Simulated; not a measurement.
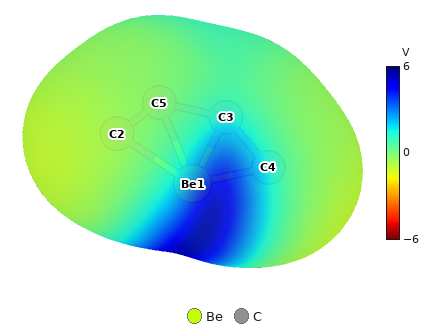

The picture shows: C₄Be. The electrostatic potential painted on the density surface at 0.002 e/bohr³, seen at a tilt; red is negative and blue positive.

Geometry: PBE0-D4/def2-TZVP.

The calculation used an electronic-structure code, RKS PBE0-D4/def2-TZVP.

Input

```
crystal:
  periodic: [false, false, false]
  atoms:
    - {symbol: Be, position_ang: [0.158321, -0.910989, -0.012615]}
    - {symbol: C, position_ang: [-1.543916, -0.477115, -0.009678]}
    - {symbol: C, position_ang: [0.581235, 0.779098, 0.012133]}
    - {symbol: C, position_ang: [1.614412, 0.071594, 0.004066]}
    - {symbol: C, position_ang: [-0.810042, 0.537412, 0.006093]}
basis:
  gaussian: {orbitals: def2-TZVP, initial_orbitals: start.molden}
hamiltonian: {xc: pbe0, dispersion: d4}
scf: {omitted_lower_state_checks: [starts]}
output: {forces: true, orbitals: {seedname: orbitals}}
```

Run with:

```sh
dft run in.yaml --threads 4 --pin off --events-out ev --progress --plain --max-ram 3916MiB
```

**Which sites attract a positive test charge, and which a negative one?**

A positive charge is drawn to the negative regions and a negative charge to the positive ones. The most negative region (about −1.1 V) lies over C2 and C4, the most positive (about +5.4 V) over Be1.

Time and hardware: the PBE0-D4/def2-TZVP single point behind this (5 atoms in its input) took 1.1 s on 4 threads of Arm Neoverse V1. The host was shared with other jobs. The program was a development build.
